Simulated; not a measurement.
Input of the run:

```
crystal:
  lattice:
    - [0.0, 0.0, 3.608282]
    - [5.106555, -5.106555, 1.804141]
    - [5.106555, 5.106555, -1.804141]
  atoms:
    - { symbol: Si, position: [0.2481, 0.1923, 0.6885] }
    - { symbol: Si, position: [0.4404, 0.3115, 0.1923] }
    - { symbol: Si, position: [0.7519, 0.8077, 0.3115] }
    - { symbol: Si, position: [0.5596, 0.6885, 0.8077] }
    - { symbol: Li, position: [0.39695, 0.68469, 0.47859] }
    - { symbol: Li, position: [0.08164, 0.52141, 0.68469] }
    - { symbol: Li, position: [0.60305, 0.31531, 0.52141] }
    - { symbol: Li, position: [0.91836, 0.47859, 0.31531] }
    - { symbol: Nb, position: [0.12863, 0.06713, 0.32439] }
    - { symbol: Nb, position: [0.19576, 0.67561, 0.06713] }
    - { symbol: Nb, position: [0.87137, 0.93287, 0.67561] }
    - { symbol: Nb, position: [0.80424, 0.32439, 0.93287] }
    - { symbol: Nb, position: [0.5, 0.0, 0.0] }
  symmetry: { tolerance: 0.0003 }
kpoints:
  mp_grid: { grid: [6, 6, 6], shift: [0, 0, 0] }
  band_path:
    path:
      - [0.0, 0.0, 0.0]
      - [0.0, 0.0, 0.5]
      - [0.0, 0.5, 0.5]
      - [0.0, 0.0, 0.0]
      - [0.56241011, 0.28120505, -0.28120505]
      - [0.43758989, 0.71879495, 0.28120505]
      - [0.0, 0.5, 0.5]
      - [0.0, 0.0, 0.5]
      - [0.5, 0.25, 0.25]
      - [0.5, 0.5, 0.0]
      - [0.0, 0.0, 0.0]
    npoints: 7
magnetization:
  spin_polarized: false
scf:
  occupations: { method: methfessel_paxton, width: 0.2491 }
  lower_state_search: "off"
  max_iter: 200
hamiltonian:
  pseudopotentials: { kind: paw }
  xc: rpbe
  hubbard:
    projectors: all-electron-ortho-atomic
    sites: [{ species: Nb, l: d, u_eff: 1.91 }]
basis:
  ecutwfc: 420
  fft_grid_basis: typed
output:
  forces: true
  stress: true
  eigenvalues: true
  bader: true
  populations: true
  elf: true
  write_potential: true
  volumetric_format: npy
  dos:
    e_range: [-12, 8]
    de: 0.05
    projected: { site_lists: { Li: [Li], Nb: [Nb], Si: [Si] } }
  write_density: true
checkpoint:
  read: saved_state
```

Run as:
```bash
dft run input.yaml --threads 2 --pin off --max-ram 2560MiB --backend cpu --events-out ev --progress --plain --runs-dir out
```

What does the calculation give for the electronic structure? The path is Γ–X–M–Γ–Z–Z0–M–X–P–N–Γ.

A metal: 4 bands cross the Fermi level along this path. The density of states at the Fermi level is about 3.6 per eV and cell (mean within 0.25 eV), or 0.28 per atom. By projected weight, the states within 0.3 eV of the Fermi level are Nb 4d (80 %) and Si 3p (15 %).

The structure was built from a prototype or by substitution, so it need not be a known phase. The atoms aren't at rest in this cell (largest force 0.3 eV/Å), so the relaxed material can differ. The cell is at 7 GPa in this functional.

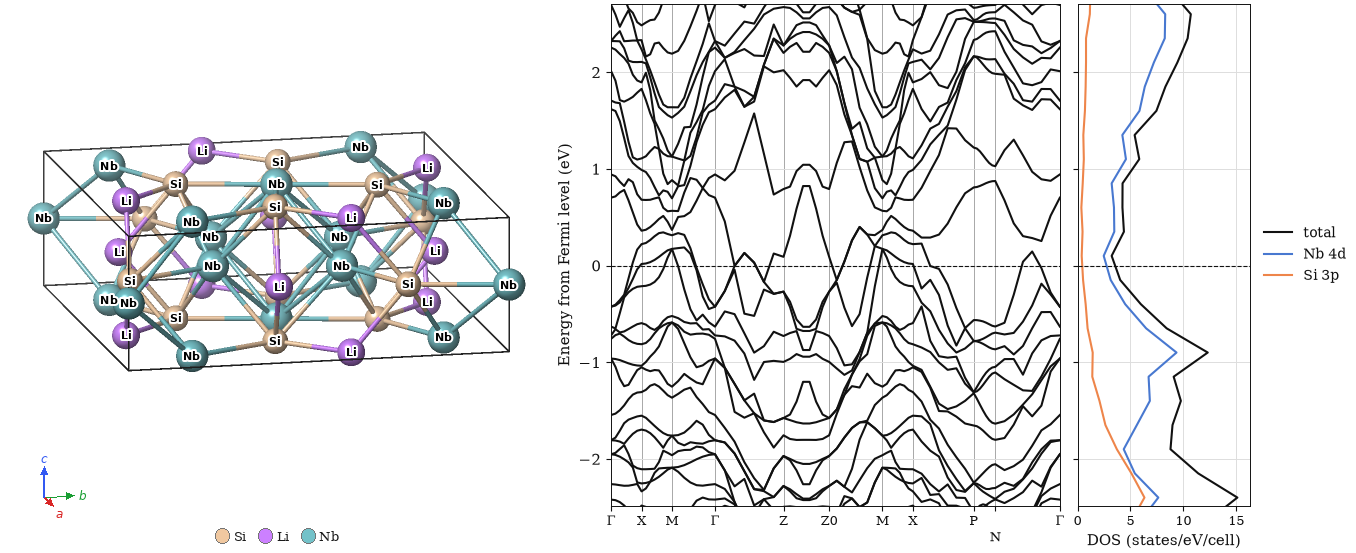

Band structure and density of states, beside the structure. Energies are counted from the Fermi level. The path runs straight from each named point to the next. The partial curves are projected on Löwdin-orthogonalised atomic shells.

Timing: the calculation behind this (13 atoms in its input) needed 2.3 min on 2 threads of Arm Neoverse N1. The host was shared with other jobs. The program was a development build.
